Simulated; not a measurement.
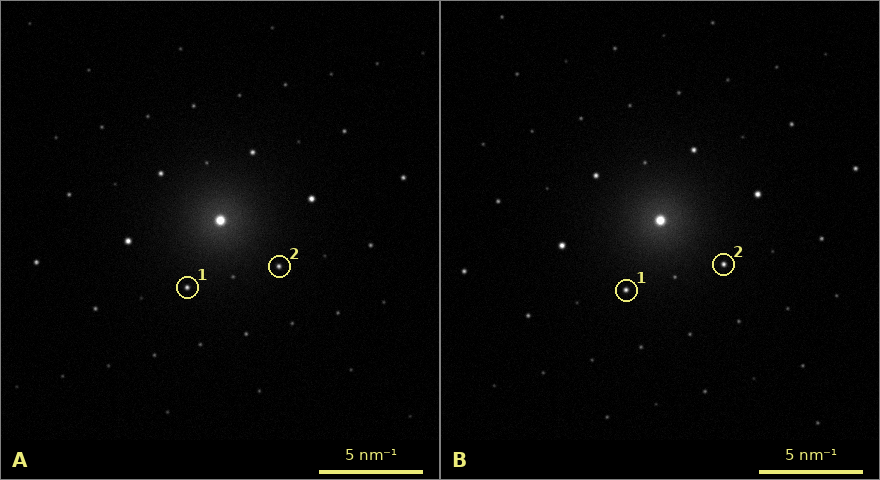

Kinematic electron diffraction patterns (300 kV, B = 0.5 Å², same scale) along [011] of the run's own cell, for the start and the end of one relaxation of Zn2As with DFT PBE, scalar-relativistic, plane waves, PAW. k mesh 10×10×6. The start is a generated model structure, and the relaxation ends in the nearest stationary point of its symmetry, not necessarily the ground state. Spot 1 is -1 -1 1 and spot 2 is 1 -1 1 in both.

Start structure:

```yaml
crystal:
  lattice:
    - [4.34451, 0.00000, 0.00000]
    - [0.00000, 4.34451, 0.00000]
    - [0.00000, 0.00000, 5.88702]
  atoms:
    - { symbol: Zn, position: [0.00000, 0.00000, 0.00000] }
    - { symbol: Zn, position: [0.50000, 0.50000, 0.00000] }
    - { symbol: Zn, position: [0.00000, 0.50000, 0.31231] }
    - { symbol: Zn, position: [0.50000, 0.00000, 0.68769] }
    - { symbol: As, position: [0.00000, 0.50000, 0.74107] }
    - { symbol: As, position: [0.50000, 0.00000, 0.25893] }
```

Q: Which pattern belongs to the start structure, and which to the relaxed one?

A: A is the start: its cell gives d(1) = 2.724 Å, d(2) = 2.724 Å and an angle of 77.6°. B is the relaxed structure, with d(1) = 2.629 Å (-3.5 %), d(2) = 2.629 Å (-3.5 %) and 81.1°.

Q: What did the relaxation do to the structure and the energy?

A: The volume changed by -1.6 % to 18.22 Å³ an atom; with the mean shift removed, the atoms moved by up to 0.15 Å relative to the cell; the space group stayed P4/nmm (No. 129); the free energy fell by 8.4 meV an atom. Relaxed cell: a = 4.044 Å, b = 4.044 Å, c = 6.685 Å, α = 90.00°, β = 90.00°, γ = 90.00°.

Time and hardware: the PBE cell relaxation behind this (6 atoms in its input) took 4.5 min on one thread of Intel Xeon 6975P-C (Granite Rapids), with a peak memory of 0.63 GiB. Launch command: `dft run input.yaml --threads 1 --pin off --max-ram 2560MiB --backend cpu --events-out ev --progress --plain --runs-dir out`. The host was shared, so the time is rough. The program was a development build.
